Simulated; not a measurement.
# LaN (model cell, started as CsCl type): a soft mode frozen in, part 3 of 3

Which phase does LaN (model cell, started as CsCl type) fall into along its unstable mode, and how much energy does it gain?

DFT PBEsol, scalar-relativistic, plane waves, PAW.

So far. Step 5 (Energy along the mode, all amplitudes (two of the runs …): The lowest of the steps tried is at 0.32 Å, 33.7 meV/atom below the parent; the bottom of the well need not coincide with a step. Step 7 (The new phase in its own primitive cell): The largest force component left is 0.13 meV/Å and the pressure is 0.000 GPa, within the tolerances set. The cell now holds 18.22 Å³/atom. The relaxed cell has a = 3.726, c = 9.093 Å (conventional setting).

The structure was built from a prototype and need not be the compound's stable phase.

## 8. Modes of the new phase, k-mesh 9×9×9, occupations fixed

A relaxed structure may still be a saddle point, so its zone-centre modes are computed. The response to a homogeneous field gives the Born charges and the dielectric tensor, and its change with displacement the Raman tensors.

input.yaml reads:

```yaml
crystal:
  lattice:
    - [1.8629824627, 1.0755934263, 3.0310213682]
    - [-1.8629824627, 1.0755934263, 3.0310213682]
    - [0.0, -2.1511868527, 3.0310213682]
  atoms:
    - { symbol: La, position: [0.0126947623, 0.0126947623, 0.0126947623] }
    - { symbol: "N", position: [0.5404825244, 0.5404825244, 0.5404825244] }
kpoints:
  mp_grid: { grid: [9, 9, 9] }
hamiltonian:
  xc: pbesol
scf:
  occupations: { method: fixed }
output:
  eigenvalues: true
phonons:
  method: dfpt
  dielectric: true
  rigid_motions: translations
  raman: true
```

Started as:

```sh
> dft run input.yaml --threads 4 --pin off --max-ram 7168MiB --backend cpu --events-out ev --progress --plain --runs-dir out
```

Numbers of over 12 decimals in the logs are rounded to 6 here.

Log:

```text
[...]
Crystal: 2 atoms, lattice volume = 36.442 Å³
Basis set: ecut = 420 eV, 725 PW (Γ), exchange–correlation on 50×50×50 points (8 copies of the dense FFT grid, shifted against one another)
Bands: 12, of which v1, the nominal top of the filled ones, is band 8 counted from 1 (7 counted from 0)
Symmetry: 6 space group operations
k-points: 205 of 729 (irreducible under 2 space group operations, time reversal used)
[...]
SCF iter   1: F=—  HF=-6542.519176 eV  |F-HF|=—  |Δ(HF+E_count)|=         —  Δρ=1.37e-2  dr2=8.51e-2  ethr=1.77e-3  ⟨swp⟩=3.0  Hψ=10990  notcnv=0  defer=299
[...]
SCF iter   8: F=-6542.503187 eV  HF=-6542.503187 eV  |F-HF|=1.36e-11  |Δ(HF+E_count)|=  7.89e-10  Δρ=3.03e-7  dr2=1.41e-11  ethr=1.00e-12  ⟨swp⟩=8.1  Hψ=14375  notcnv=0
SCF 1 converged in 8 iterations: F = -6542.503187 eV  dr2 = 1.41e-11
[...]
NSCF: frozen V_eff on 68 k-points
DFPT response loops at Γ: preconditioner auto → none (the input reference at scf.mixing.eps_inf says where Resta's filter doesn't serve); β = 0.50; Broyden in place of MSR1
── the response to a field inside a basis, on 12×12×12 k-points: an SCF that follows is theirs, and a resumed run solves both again ──
Bands: 9, of which v1, the nominal top of the filled ones, is band 8 counted from 1 (7 counted from 0)
k-points: 182
[...]
Eigensolver: Dense (182 Hₖ)
SCF iter   1: F=—  HF=-6542.504417 eV  |F-HF|=—  |Δ(HF+E_count)|=         —  Δρ=2.64e-4  dr2=4.15e-6  ethr=1.00e-1
[...]
SCF iter   6: F=-6542.504422 eV  HF=-6542.504422 eV  |F-HF|=1.82e-12  |Δ(HF+E_count)|=  1.00e-10  Δρ=9.20e-8  dr2=1.02e-12  ethr=1.59e-12
SCF 1 converged in 6 iterations: F = -6542.504422 eV  dr2 = 1.02e-12
[...]
WARN: field response: ε∞ stands inside a basis, on 12×12×12 points; the force constants stand on the 9×9×9 k-mesh, whose period is 13.96 times the interband length at k = (0.0000, 0.4444, -0.4444), direct gap 0.800 eV, under 14: take them and everything formed from them as unconverged, and compare with a denser kpoints.mp_grid
SCF converged after 8 iterations
Free energy (F): -6542.503187 eV
[...]
Internal energy: -6542.503187 eV  (E = F + TS)
E sigma→0 (E₀):  -6542.503187 eV
Fermi energy:    11.856697 eV
[...]
--- Band table (eV; the first three rows and the last of 205) ---
  k-point 0: bands = [... 4 lower, 0.0406, 11.0334, 11.1349, 11.1349, 14.6277, 14.6277, 14.8006, 14.9019]
  k-point 1: bands = [... 4 lower, 0.4378, 10.5436, 10.9315, 11.0926, 14.1868, 14.7462, 14.8618, 15.4125]
  k-point 2: bands = [... 4 lower, 1.1160, 9.7796, 10.4695, 10.6672, 14.0716, 15.0570, 15.1010, 15.8013]
  k-point 204: bands = [... 4 lower, 1.6591, 8.9138, 9.6982, 9.9350, 14.9350, 15.3709, 15.4404, 15.9027]
--- Phonons (Γ-DFPT): 4 representative perturbations + reference, on 205 of 729 k-points (Σ response iterations 12) ---
  k mesh reduced under 2 symmetry operations, with k and −k counted as one. Each operation leaves every solved perturbation unchanged. A smaller set is not considered because the run solves the response to a homogeneous field
  ASR residual: 2.359e-4 → 0.000e0 eV/Å²; symmetrization residual: 3.351e-6 eV/Å²
  ASR residual per site (eV/Å²): 2.36e-4 4.25e-5
  Γ frequencies (cm⁻¹): 0.00 0.00 0.00 182.66 182.66 205.26
  ε∞ (high-frequency dielectric tensor):
       11.246333     0.000000     0.000000
        0.000000    11.246333     0.000000
        0.000000     0.000000     9.987300
  ε⁰ (static dielectric tensor: ions relaxed, cell fixed):
       68.065331    -0.000000    -0.000000
        0.000000    68.065331     0.000000
       -0.000000     0.000000    43.309723
  ε⁰ − ε∞ (ionic part):
       56.818998    -0.000000    -0.000000
       -0.000000    56.818998     0.000000
       -0.000000     0.000000    33.322423
  softest optical mode at Γ: 182.66 cm⁻¹; the repairs (sum rule, projections) moved no ω² at Γ by more than (1.10 cm⁻¹)²
  Born effective charges Z* (e; rows j = field, columns β = displacement):
    site 0:
         4.22667    0.00000   -0.00000
        -0.00000    4.22667    0.00000
        -0.00000    0.00000    3.63731
    site 1:
        -4.22667   -0.00000    0.00000
         0.00000   -4.22667   -0.00000
         0.00000   -0.00000   -3.63731
  Z* charge neutrality: 1.329e-3 e pre-enforcement
  solved inside a basis spanned on kpoints, on 12×12×12 k-points transformed towards the longest dipole: ε∞ is read to err by 5.2e-2, Z* by 4.0e-2 e (field_mesh: kpoints solves on kpoints); Z* is corrected for what the basis lacks
  Raman tensors (in the event stream and the table raman_tensors.tsv): an entry may err by 2.0e0 Å², one of the second-order susceptibility by 1.2e1 pm/V (basis, points and sum rule); their sum over the sites missed zero by 3.079e-4 Å² ahead of its enforcement
  optical modes at Γ without the LO–TO term, one row a degenerate level:
      ω (cm⁻¹)  modes    IR ((D/Å)²/amu)  static Raman (Å⁴/amu)  depolarisation
        182.66      2            64.7838              3342.8927           0.750
        205.26      1            23.9884              6533.4862           0.000
  optical modes at Γ + LO–TO along q̂ = [1.0000, 0.0000, 0.0000]:
      ω (cm⁻¹)  modes    IR ((D/Å)²/amu)  static Raman (Å⁴/amu)  depolarisation
        182.66      1            32.3919              1671.4464           0.750
        205.26      1            23.9884              6533.4862           0.000
        449.38      1            32.3919               329.3122           0.750
  optical modes at Γ + LO–TO along q̂ = [0.0000, 1.0000, 0.0000]:
      ω (cm⁻¹)  modes    IR ((D/Å)²/amu)  static Raman (Å⁴/amu)  depolarisation
        182.66      1            32.3919              1671.4464           0.750
        205.26      1            23.9884              6533.4862           0.000
        449.38      1            32.3919               329.3122           0.750
  optical modes at Γ + LO–TO along q̂ = [0.0000, 0.0000, 1.0000]:
      ω (cm⁻¹)  modes    IR ((D/Å)²/amu)  static Raman (Å⁴/amu)  depolarisation
        182.66      2            64.7838              3342.8927           0.750
        427.45      1            23.9884              7609.2966           0.051
```

Run time: 2.8 min. Hardware: 4 threads of Arm Neoverse N1, shared host; peak memory 1.1 GiB.

Numbers from this step:

* sum-rule residual before enforcement: 2.36e-4 eV/Å²
* miss of the charge sum rule: 0.001329 e
* estimated error of the dielectric tensor: 0.05245
* estimated error of the Born charges: 0.03973 e
* point group: 3m
* highest optical mode at the zone centre (no LO-TO term): 205.3 cm⁻¹
* lowest optical zone-centre mode: 182.7 cm⁻¹
* mean high-frequency dielectric constant: 10.83
* largest Born charge (third of the trace): 4.030 e
* mean static dielectric constant: 59.81
* top of the zone-centre spectrum with the field: 449.4 cm⁻¹

Patterns of degenerate modes are one choice out of their space. Modes at Γ, with each element's share of the kinetic energy:

```csv
mode,frequency (cm⁻¹),symmetry,La %,N %
1,0.0,acoustic,91,9
2,0.0,acoustic,91,9
3,0.0,acoustic,91,9
4,182.7,E,9,91
5,182.7,E,9,91
6,205.3,A1,9,91
```

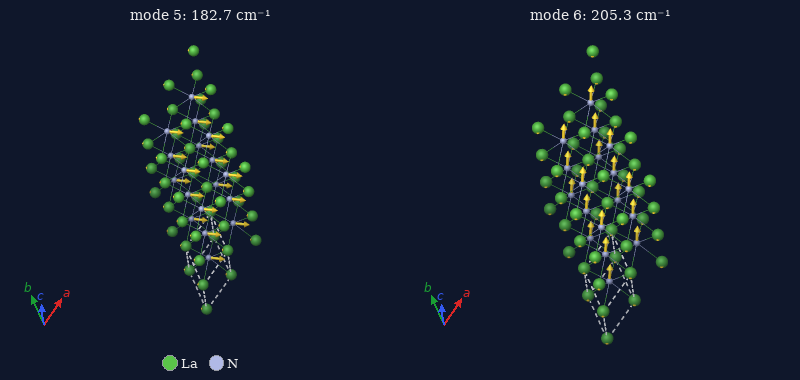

Displacement patterns of modes 5 and 6 at Γ; arrows are exaggerated. Bonds to atoms that aren't drawn are left out. 2×3×3 cells are drawn. Some periodic images of atoms are drawn too.

Optical modes at the zone centre, without and with the macroscopic field of the longitudinal modes; each column is sorted by frequency, so a row need not hold one and the same mode. Modes with and without the field, by row:

```csv
rank among optical modes,no field (cm⁻¹),"q along (1, 0, 0) (cm⁻¹)","q along (0, 0, 1) (cm⁻¹)"
1,182.7,182.7,182.7
2,182.7,205.3,182.7
3,205.3,449.4,427.4
```

Born charge (rows field, columns displacement) (e), principal values of the symmetric part by kind of site:

```csv
atom,atoms with these values,low,middle,high,mean
La1,1,3.64,4.23,4.23,4.03
N2,1,-4.23,-4.23,-3.64,-4.03
```

In full for La1:

```
4.23 0.00 0.00
0.00 4.23 0.00
0.00 0.00 3.64
```

High-frequency dielectric tensor:

```
11.25  0.00  0.00
 0.00 11.25  0.00
 0.00  0.00  9.99
```

Static dielectric tensor (ions relaxed, fixed cell):

```
68.07  0.00  0.00
 0.00 68.07  0.00
 0.00  0.00 43.31
```

Transverse modes. Infrared lines, with heights relative to the strongest:

```csv
position (cm⁻¹),label,relative intensity
183,E,100
205,A1,37
```

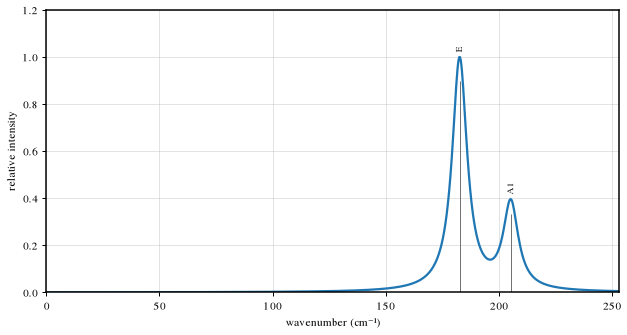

The infrared spectrum, broadened with Lorentzians of width 8 cm⁻¹; bars mark the lines.

Activity x (w_L - w)^4 (n + 1)/w, 532 nm, 300 K; the tensors are static ones, while 532 nm light lies above the computed direct gap, where resonance would change the heights; modes without the macroscopic field alone. Raman lines, with heights relative to the strongest:

```csv
position (cm⁻¹),label,relative intensity
183,E,62
205,A1,100
```

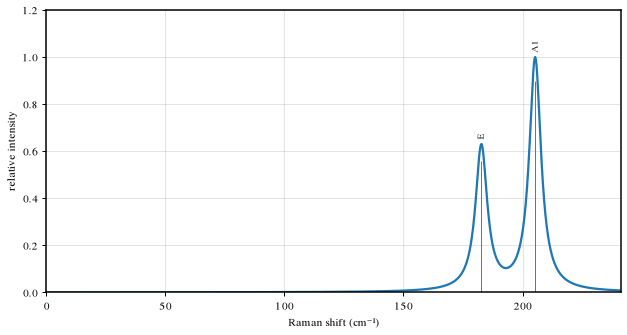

The Raman spectrum, broadened with Lorentzians of width 6 cm⁻¹; bars mark the lines.

Before it was imposed, the acoustic sum rule was missed by 2.4e-4 eV/Å² and the charge sum rule by 0.0013 e. Small misses are needed for a sound result but don't prove that mesh and cutoff are converged. The lowest optical mode is real, 183 cm⁻¹.

The log warns of the k mesh: “the force constants stand on the 9×9×9 k-mesh, whose period is 13.96 times the interband length at k = (0.0000, 0.4444, -0.4444), direct gap 0.800 eV, under 14: take them and everything formed from them as unconverged”.

## 9. Outcome

```yaml
unstable_mode_of_the_parent: q = (0, 0, 0), 287i cm⁻¹
depth_at_the_lowest_point_sampled: 33.7 meV/atom
largest_atomic_shift_at_that_point: 0.32 Å
space_group_reached_within_0p01_a: R3m
energy_gained_over_the_parent_first_relaxation_on_the_mesh_of_the_frozen_mode: 516 meV/atom
volume_per_atom_phase_reached: 18.2 Å³
gap_on_the_k_mesh_phase_reached: 0.775 eV
lowest_optical_zone_centre_mode_phase_reached: 183 cm⁻¹
highest_optical_mode_at_the_zone_centre_no_lo_to_term_phase_reached: 205 cm⁻¹
```

What this shows: Along this mode the structure falls into R3m, 516 meV/atom below the parent. At the parent's cell the well is 33.71 meV/atom deep on the steps tried, with its lowest point at a shift of 0.32 Å. Relaxing atoms and cell changes the gain by +482.18 meV/atom against the lowest step (energies at zero smearing). Most of the total comes from this relaxation. The new phase has no imaginary mode at the zone centre of its cell; other wavevectors were not checked. Of the 4 patterns followed to their end from this parent, this one reaches the lowest energy. Each path keeps the symmetry of its pattern, so a lower phase may lie along a pattern not tried. With the field response the log warns that the k mesh is coarse for the force constants too, so the frequencies may not be converged. With no gap, or one that is small against the smearing, the frequencies hang on the k mesh and the smearing, most of all near Kohn anomalies. A semilocal functional can close a gap that the real compound would have, so the metallic treatment may be an artefact of the level. Spin-orbit coupling is left out, which can matter for the heavy elements here. A phonon run warned that its eigensolver left some bands unconverged in a pass. The starting cell was built on a prototype and not taken from a measurement, so the phase need not exist.

[Logs are printed without paths, hosts, clocks, repeated set-up lines and the standing remarks that a program may print on its own settings, such as how far it seeks lower states.]

[Hosts, paths, dates, database ids (printed as entryN), source tags and the programs' standing remarks are cut or masked in the printed files.]
